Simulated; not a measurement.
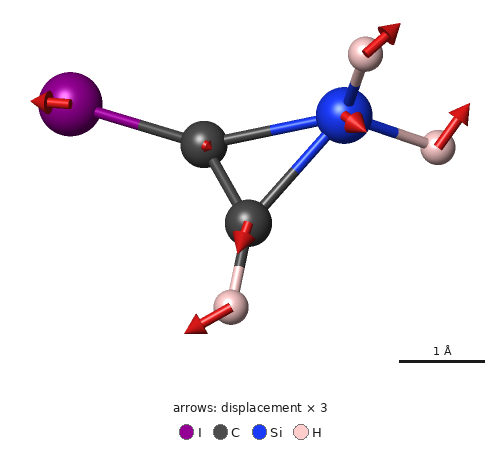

This is a relaxation of C₂H₃ISi (coarse preliminary run). The starting structure is drawn; red arrows show the displacements, magnified 3 times. The two geometries are superimposed by the best rigid fit.

A ball-and-stick model, seen at a tilt.

The start comes from a force field.

The calculation used RKS PBE-D4/def2-SVP. Settings: force threshold 0.03 eV/Å; at most 200 steps.

**Describe the change and its energy.**

An H atom moves most after the best rigid fit: 0.22 Å. By element the largest moves are H 0.22 Å, I 0.18 Å, Si 0.14 Å, C 0.14 Å. Among the contacts that change: C–I 1.889 → 2.098 Å, C–Si 1.728 → 1.855 Å, C–C 1.274 → 1.341 Å, C–Si 1.770 → 1.836 Å. Among the angles between lasting bonds that change: C–Si–H 111.8° → 121.1°, H–Si–H 120.2° → 112.5°, I–C–C 142.3° → 136.4°. Over 4 accepted moves (5 points after the start) the energy falls by 0.980 eV. Largest force component: 5.7 eV/Å at the start, 0.026 eV/Å at the end. The line search rejected the trial step at point 2 of the run, counted from 0. The run took of the order of 20 core-seconds on a shared host.

Hardware used: 2 threads of Arm Neoverse V1. The machine was shared with other jobs. The program was a development build.
